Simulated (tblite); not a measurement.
Geometry relaxation of C₅H₁₃NOSi₂ (part 1 of 2)

The run: geometry relaxation of C₅H₁₃NOSi₂. Method and program: GFN2-xTB geometry optimisation, gas phase (tblite 0.8.0).

It belongs to a series of runs on one base structure; here: H on C replaced by allyl.

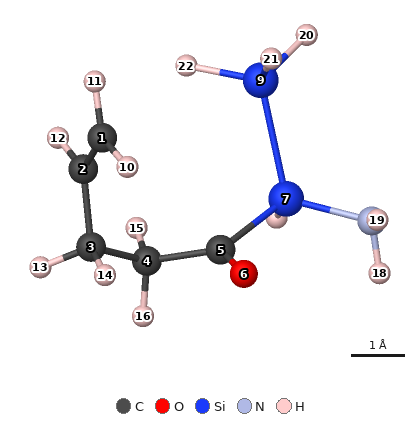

*The structure as given in the input (ball-and-stick view, seen at a tilt; atoms are numbered from 1 in the order of the input).*

The input
```
{"job": {"kind": "relax", "xc": "GFN2-xTB", "basis": "xTB"}, "charge": 0, "multiplicity": 1}
C      2.407000     1.394600    -0.412800
C      2.230800     0.412800     0.465600
C      2.074100    -1.039800     0.097200
C      0.657400    -1.537600     0.388500
C     -0.350500    -1.014400    -0.587300
O     -0.209800    -1.029500    -1.815100
Si    -2.006000    -0.339100     0.036200
N     -3.234700    -0.426400    -1.154100
Si    -1.588500     1.809700     0.801200
H      2.399100     1.207000    -1.477800
H      2.527400     2.423000    -0.087500
H      2.240900     0.642600     1.539400
H      2.784500    -1.622200     0.680500
H      2.314900    -1.191600    -0.966600
H      0.368200    -1.280900     1.425300
H      0.633400    -2.637500     0.331000
H     -2.497200    -1.183100     1.162200
H     -3.411500    -1.418300    -1.372200
H     -2.854800    -0.048600    -2.019000
H     -2.815800     2.415600     1.397100
H     -1.126500     2.701500    -0.298500
H     -0.552700     1.781700     1.865500
```

The first line tells a small driver script what to run in tblite; the rest is the geometry in Å.

Launched with:
```bash
OMP_NUM_THREADS=1 python <driver script> task.json out
```

What the program printed
```
step      E/eV     max force
  0    -754.25870    1.623
  1    -754.33674    1.424
  2    -754.38531    0.793
  3    -754.41323    0.321
  4    -754.42327    0.232
  5    -754.43198    0.277
  6    -754.43889    0.259
  7    -754.44519    0.176
  8    -754.45009    0.147
  9    -754.45374    0.138
 10    -754.45686    0.182
 11    -754.46123    0.199
 12    -754.46631    0.163
 13    -754.47050    0.130
 14    -754.47287    0.088
 15    -754.47428    0.085
 16    -754.47561    0.085
 17    -754.47719    0.104
 18    -754.47883    0.087
 19    -754.48028    0.071
 20    -754.48150    0.085
 21    -754.48267    0.083
 22    -754.48387    0.089
 23    -754.48491    0.081
 24    -754.48563    0.060
 25    -754.48613    0.056
 26    -754.48658    0.051
 27    -754.48708    0.063
 28    -754.48764    0.056
 29    -754.48823    0.068
 30    -754.48888    0.065
 31    -754.48964    0.066
 32    -754.49047    0.076
 33    -754.49119    0.058
 34    -754.49169    0.041
 35    -754.49203    0.038
 36    -754.49230    0.040
 37    -754.49252    0.031
 38    -754.49269    0.028
 39    -754.49284    0.035
 40    -754.49302    0.045
 41    -754.49323    0.041
 42    -754.49346    0.038
 43    -754.49367    0.038
 44    -754.49389    0.034
 45    -754.49416    0.045
 46    -754.49448    0.056
 47    -754.49476    0.044
 48    -754.49495    0.032
 49    -754.49510    0.030
 50    -754.49529    0.032
 51    -754.49550    0.034
 52    -754.49566    0.027
 53    -754.49579    0.025
 54    -754.49595    0.034
 55    -754.49618    0.045
 56    -754.49647    0.045
 57    -754.49676    0.038
 58    -754.49699    0.037
 59    -754.49726    0.036
 60    -754.49759    0.054
 61    -754.49793    0.058
 62    -754.49814    0.103
 63    -754.49844    0.041
 64    -754.49869    0.029
 65    -754.49908    0.029
 66    -754.49924    0.025
 67    -754.49938    0.026
 68    -754.49952    0.029
 69    -754.49975    0.038
 70    -754.49997    0.035
 71    -754.50008    0.045
 72    -754.50017    0.040
 73    -754.50023    0.025
 74    -754.50039    0.026
 75    -754.50054    0.033
 76    -754.50069    0.027
 77    -754.50078    0.025
 78    -754.50087    0.023
 79    -754.50097    0.021
 80    -754.50106    0.026
 81    -754.50114    0.022
 82    -754.50121    0.020
 83    -754.50129    0.015
 84    -754.50135    0.014
 85    -754.50142    0.018
 86    -754.50148    0.018
 87    -754.50154    0.013
 88    -754.50158    0.014
 89    -754.50162    0.011
 90    -754.50166    0.014
 91    -754.50171    0.015
 92    -754.50177    0.016
 93    -754.50183    0.019
 94    -754.50189    0.018
 95    -754.50195    0.023
 96    -754.50202    0.020
 97    -754.50208    0.028
 98    -754.50213    0.020
 99    -754.50218    0.019
100    -754.50226    0.023
101    -754.50238    0.030
102    -754.50251    0.022
103    -754.50264    0.044
104    -754.50272    0.046
105    -754.50281    0.041
106    -754.50293    0.027
107    -754.50305    0.028
108    -754.50320    0.034
109    -754.50338    0.036
110    -754.50359    0.044
111    -754.50375    0.036
112    -754.50382    0.046
113    -754.50386    0.074
114    -754.50394    0.021
115    -754.50401    0.027
116    -754.50409    0.037
117    -754.50415    0.032
118    -754.50422    0.025
119    -754.50432    0.028
120    -754.50445    0.041
121    -754.50462    0.036
122    -754.50474    0.044
123    -754.50485    0.067
124    -754.50509    0.035
125    -754.50532    0.026
126    -754.50549    0.030
127    -754.50566    0.049
128    -754.50590    0.069
129    -754.50625    0.074
130    -754.50676    0.045
131    -754.50705    0.101
132    -754.50729    0.048
133    -754.50747    0.110
134    -754.50774    0.040
135    -754.50798    0.068
136    -754.50824    0.081
137    -754.50859    0.094
138    -754.50901    0.062
139    -754.50941    0.068
140    -754.50965    0.132
141    -754.51006    0.072
142    -754.51040    0.055
143    -754.51123    0.057
144    -754.51187    0.056
145    -754.51307    0.073
146    -754.51398    0.096
147    -754.51424    0.173
148    -754.51544    0.058
149    -754.51611    0.068
150    -754.51776    0.073
151    -754.51891    0.106
152    -754.52047    0.117
153    -754.52216    0.086
154    -754.52451    0.119
155    -754.52642    0.084
156    -754.52796    0.105
157    -754.52914    0.081
158    -754.52971    0.155
159    -754.52813    0.273
160    -754.53088    0.057
161    -754.53114    0.042
162    -754.53160    0.037
163    -754.53174    0.030
164    -754.53206    0.026
165    -754.53219    0.023
166    -754.53234    0.023
167    -754.53244    0.026
168    -754.53256    0.030
169    -754.53271    0.030
170    -754.53288    0.035
171    -754.53304    0.030
172    -754.53318    0.027
173    -754.53328    0.034
174    -754.53338    0.036
175    -754.53347    0.038
176    -754.53357    0.039
177    -754.53370    0.038
178    -754.53391    0.056
179    -754.53418    0.057
180    -754.53447    0.056
181    -754.53471    0.046
182    -754.53489    0.030
183    -754.53508    0.034
184    -754.53536    0.058
185    -754.53570    0.060
186    -754.53596    0.040
187    -754.53617    0.026
188    -754.53629    0.031
189    -754.53635    0.022
190    -754.53638    0.018
191    -754.53642    0.022
192    -754.53645    0.020
193    -754.53649    0.021
194    -754.53652    0.014
195    -754.53654    0.009
```

Trajectory as extended XYZ (Å, eV, eV/Å), 10 of the 196 frames kept, from step=0 to step=195
```
22
Properties=species:S:1:pos:R:3:forces:R:3 step=0 energy=-754.25870
C     2.4070    1.3946   -0.4128   -0.1970  -0.2410   0.4110
C     2.2308    0.4128    0.4656    0.2090   0.2940  -0.1220
C     2.0741   -1.0398    0.0972    0.2330   0.3130  -0.2040
C     0.6574   -1.5376    0.3885    0.2060  -0.2100   0.4300
C    -0.3505   -1.0144   -0.5873   -0.2850  -0.3650  -1.3350
O    -0.2098   -1.0295   -1.8151    0.3380  -0.0120   1.2940
Si   -2.0060   -0.3391    0.0362    0.0030   0.4860   1.5480
N    -3.2347   -0.4264   -1.1541    0.1840  -0.8890  -0.8650
Si   -1.5885    1.8097    0.8012   -0.1630   0.2600  -0.0750
H     2.3991    1.2070   -1.4778    0.0530   0.0560   0.1530
H     2.5274    2.4230   -0.0875   -0.0280  -0.2630  -0.1640
H     2.2409    0.6426    1.5394   -0.0910  -0.1860  -0.4630
H     2.7845   -1.6222    0.6805    0.1020  -0.1020   0.1200
H     2.3149   -1.1916   -0.9666   -0.1960   0.1030   0.2520
H     0.3682   -1.2809    1.4253    0.0250   0.0460  -0.4570
H     0.6334   -2.6375    0.3310    0.0030   0.2030  -0.1410
H    -2.4972   -1.1831    1.1622    0.1670   0.0090  -0.2770
H    -3.4115   -1.4183   -1.3722   -0.2960   0.5980   0.0300
H    -2.8548   -0.0486   -2.0190   -0.3970   0.1390  -0.0780
H    -2.8158    2.4156    1.3971    0.4420  -0.1500  -0.1840
H    -1.1265    2.7015   -0.2985   -0.0840  -0.1660   0.3870
H    -0.5527    1.7817    1.8655   -0.2280   0.0780  -0.2600
22
Properties=species:S:1:pos:R:3:forces:R:3 step=22 energy=-754.48387
C     2.3825    1.3755   -0.4093   -0.0100   0.0120  -0.0060
C     2.2374    0.3973    0.4630    0.0440  -0.0060   0.0160
C     2.1165   -1.0478    0.1005   -0.0220  -0.0280   0.0010
C     0.7152   -1.5681    0.4435   -0.0750   0.0130  -0.0190
C    -0.3090   -1.0520   -0.5486   -0.0510   0.0490  -0.0190
O    -0.0655   -1.0172   -1.7380    0.0030  -0.0160  -0.0210
Si   -1.9988   -0.3458    0.0682    0.0320  -0.0730   0.0390
N    -3.2052   -0.4299   -1.1677    0.0350   0.0030   0.0030
Si   -1.6135    1.8253    0.7748   -0.0290  -0.0580  -0.0340
H     2.4337    1.1834   -1.4674   -0.0020  -0.0100  -0.0320
H     2.4555    2.4054   -0.1061   -0.0020   0.0290   0.0080
H     2.1873    0.6153    1.5225   -0.0230  -0.0020   0.0220
H     2.8632   -1.6298    0.6450    0.0320  -0.0020   0.0320
H     2.2807   -1.1786   -0.9700    0.0140  -0.0150  -0.0100
H     0.4245   -1.2829    1.4566    0.0120  -0.0220  -0.0130
H     0.6921   -2.6601    0.3709    0.0260   0.0340   0.0200
H    -2.4782   -1.3004    1.0840    0.0130   0.0350  -0.0080
H    -3.5797   -1.3397   -1.3973    0.0040   0.0330   0.0150
H    -3.0216    0.0609   -2.0304   -0.0110   0.0380   0.0240
H    -2.7994    2.4552    1.3622   -0.0020  -0.0200  -0.0130
H    -1.1396    2.7234   -0.2816    0.0060  -0.0090  -0.0060
H    -0.5884    1.8301    1.8246    0.0070   0.0130   0.0030
22
Properties=species:S:1:pos:R:3:forces:R:3 step=43 energy=-754.49367
C     2.3715    1.3724   -0.4158    0.0010   0.0030   0.0060
C     2.2350    0.3984    0.4635    0.0090   0.0040   0.0030
C     2.1347   -1.0525    0.1149   -0.0110   0.0080   0.0100
C     0.7271   -1.5738    0.4342   -0.0020  -0.0080   0.0090
C    -0.2945   -1.0720   -0.5680    0.0080  -0.0040  -0.0130
O    -0.0483   -1.0388   -1.7565    0.0080  -0.0080  -0.0090
Si   -1.9753   -0.3813    0.0745    0.0010   0.0140   0.0010
N    -3.2138   -0.3881   -1.1273    0.0040   0.0060   0.0110
Si   -1.6095    1.7961    0.7556    0.0000  -0.0090   0.0020
H     2.4412    1.1740   -1.4729   -0.0080  -0.0020   0.0140
H     2.4212    2.4055   -0.1160    0.0020   0.0050  -0.0170
H     2.1638    0.6239    1.5209   -0.0120   0.0050  -0.0030
H     2.8700   -1.6200    0.6924   -0.0040   0.0070  -0.0220
H     2.3306   -1.1947   -0.9495   -0.0070  -0.0260   0.0220
H     0.4247   -1.2864    1.4425    0.0000   0.0160   0.0140
H     0.7130   -2.6655    0.3786    0.0130  -0.0170  -0.0320
H    -2.4401   -1.3425    1.0859   -0.0080  -0.0040   0.0000
H    -3.6111   -1.2694   -1.4173    0.0270   0.0120  -0.0080
H    -3.0799    0.1941   -1.9403   -0.0210  -0.0150   0.0100
H    -2.8255    2.4017    1.3036    0.0000   0.0140   0.0030
H    -1.1452    2.6743   -0.3224    0.0050  -0.0010   0.0070
H    -0.6001    1.8639    1.8184   -0.0060  -0.0010  -0.0080
22
Properties=species:S:1:pos:R:3:forces:R:3 step=65 energy=-754.49908
C     2.3461    1.3676   -0.4312    0.0010   0.0010  -0.0040
C     2.1978    0.4129    0.4670    0.0060  -0.0090  -0.0050
C     2.1318   -1.0455    0.1395   -0.0100  -0.0100  -0.0070
C     0.7314   -1.6052    0.4241   -0.0120   0.0060   0.0060
C    -0.2841   -1.0954   -0.5831   -0.0040   0.0100   0.0200
O    -0.0437   -1.0931   -1.7728   -0.0050  -0.0030   0.0140
Si   -1.9513   -0.3733    0.0724    0.0210  -0.0190   0.0030
N    -3.2139   -0.3930   -1.1014   -0.0110   0.0070  -0.0030
Si   -1.5936    1.8016    0.7552   -0.0060   0.0280  -0.0030
H     2.4392    1.1406   -1.4803    0.0020   0.0020  -0.0130
H     2.3844    2.4094   -0.1622   -0.0150   0.0050   0.0110
H     2.1013    0.6602    1.5174   -0.0160  -0.0120  -0.0060
H     2.8654   -1.5894    0.7408   -0.0020   0.0060   0.0050
H     2.3597   -1.2007   -0.9162    0.0020  -0.0030  -0.0050
H     0.4090   -1.3501    1.4352    0.0000   0.0000   0.0010
H     0.7500   -2.6954    0.3343   -0.0010   0.0180  -0.0050
H    -2.4059   -1.3341    1.0919    0.0110   0.0000  -0.0070
H    -3.4925   -1.2762   -1.5017    0.0100   0.0050  -0.0090
H    -3.2172    0.3103   -1.8238    0.0040  -0.0130   0.0040
H    -2.8137    2.4287    1.2731    0.0120  -0.0160  -0.0100
H    -1.1017    2.6716   -0.3180    0.0060  -0.0040   0.0080
H    -0.6089    1.8679    1.8389    0.0070  -0.0010   0.0050
```

The GFN2-xTB geometry optimisation behind this (22 atoms in its input) took 3.3 s on one thread of Arm Neoverse N1, with a peak memory of 0.18 GiB. The host was shared with other jobs, which can slow a run.
